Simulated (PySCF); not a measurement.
Frequency calculation, with input and output: SnH₅F

- system: SnH₅F
- method: RKS PBE0-D4/def2-SVP, density fitting (PySCF 2.14.0)

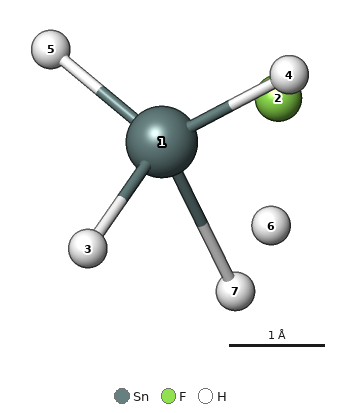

The structure (ball-and-stick view, seen at a tilt; atoms are numbered from 1 in the order of the input). Sticks mark near contacts. Bond lengths as drawn: H–Sn 1.69 to 2.16 Å.

Input file
```python
import json, numpy as np
from pyscf import gto, scf, dft, mp, cc
EV, BOHR = 27.211386245988, 0.529177210903
mol = gto.M(atom="""
Sn -0.571800 -0.386000 -0.231500
F 0.464700 1.471700 1.026600
H -0.443600 -1.678600 -1.380500
H -0.968100 -0.979400 1.299800
H -1.472400 0.874500 -0.907300
H 1.433500 0.752700 0.403300
H 1.557700 -0.054900 -0.210500
""", basis="def2-svp", ecp={"Sn": "def2-svp"}, charge=0, spin=0, max_memory=7225, verbose=0)
def mean_field(mol, dm=None):
    mf = dft.RKS(mol, xc="pbe0").density_fit()
    mf.conv_tol = 1e-9; mf.grids.level = 4
    mf.kernel(dm0=dm)
    if not mf.converged: mf = mf.newton().run(mf.mo_coeff, mf.mo_occ)
    assert mf.converged
    return mf
def d4(mol):
    from pyscf.dispersion.dftd4 import DFTD4Dispersion
    real = gto.M(atom=[(mol.atom_pure_symbol(i), mol.atom_coord(i)) for i in range(7)], unit='B', charge=mol.charge, spin=None, basis='def2-svp', verbose=0)
    r = DFTD4Dispersion(real, xc="pbe0", atm=True).get_dispersion(grad=True); return r["energy"], r["gradient"]
def energy_and_gradient(mol, dm=None):
    mf = mean_field(mol, dm); e, g = d4(mol)
    return mf, (mf.e_tot + e) * EV, (mf.nuc_grad_method().kernel()[:7] + g) * EV / BOHR
out = {}
from pyscf.hessian import thermo
mf = mean_field(mol); n = mol.natm; h = mf.Hessian().kernel(); x0 = mol.atom_coords()
for i in range(n):
    for a in range(3):
        g = []
        for s in (1, -1):
            x = x0.copy(); x[i, a] += s * 0.005; g.append(d4(mol.set_geom_(x, unit='B', inplace=False))[1])
        h[i, :, a, :] += (g[0] - g[1]) / 0.01
for i in range(n): h[i, i] -= h[i].sum(0)  # translational sum rule: the analytic Hessian lacks the grid's response
w = thermo.harmonic_analysis(mol, h, imaginary_freq=False)['freq_wavenumber']; r = w[w > 0] * 1.239842e-4; T = [298.15, 498.15, 698.15, 898.15]
print("Vibrations: " + " ".join(f"{a:.2f}" for a in w) + f" cm⁻¹, zero-point energy {r.sum() / 2:.6f} eV")
A = [r.sum() / 2 + 8.617333e-5 * t * np.log(1 - np.exp(-r / 8.617333e-5 / t)).sum() for t in T]
out.update(energy=(mf.e_tot + d4(mol)[0]) * EV, converged=True, hessian=(h.transpose(0, 2, 1, 3).reshape(3 * n, -1) * EV / BOHR**2).round(5).tolist(), temperatures=T, free_energy=A)
out['s2'] = mf.spin_square()[0]; out['nelec'] = mol.nelec
print(f"Total energy {out['energy']:.6f} eV, <S^2> {out['s2']:.4f}")
json.dump(out, open("out.json", "w"), default=float)
```

Launch command:
```bash
OMP_NUM_THREADS=4 python run.py
```

What the program printed
```
Vibrations: -1429.34 249.54 330.56 472.42 524.47 658.06 710.08 738.06 819.30 1254.80 1386.82 1770.60 1865.72 2014.22 2039.31 cm⁻¹, zero-point energy 0.919589 eV
Total energy -8622.169457 eV, <S^2> 0.0000
```

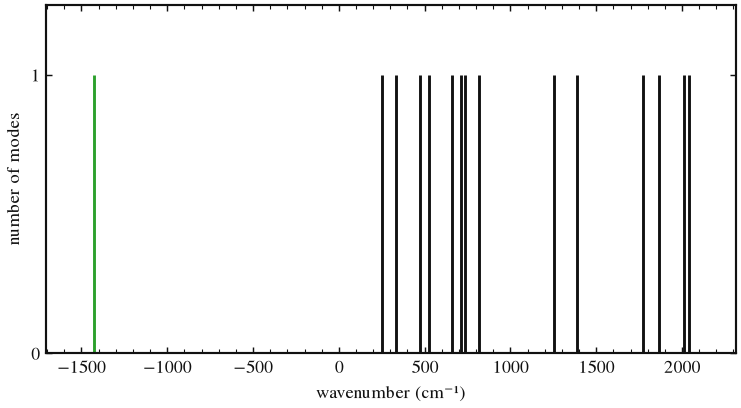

Harmonic vibrational wavenumbers from the force constants; neighbouring modes closer than 16 cm⁻¹ are counted in one stick, and imaginary ones are drawn at negative wavenumbers. 15 modes from 1429i to 2039 cm⁻¹, 1 imaginary beyond 8i (1429i cm⁻¹): a first-order saddle point, if the geometry is stationary.

Results in brief

| quantity | value |
| --- | --- |
| outcome | converged |
| total energy | −8622.1695 eV |
| hardware | 4 threads of INTEL XEON PLATINUM @ 2.10GHz, 23 GiB of memory available, shared host |
| wall time | 28 s (CPU time 93 s) |
| peak memory | 0.93 GiB |

Hardware: 4 threads of Intel Xeon Platinum 8581C. The machine was shared with other jobs.
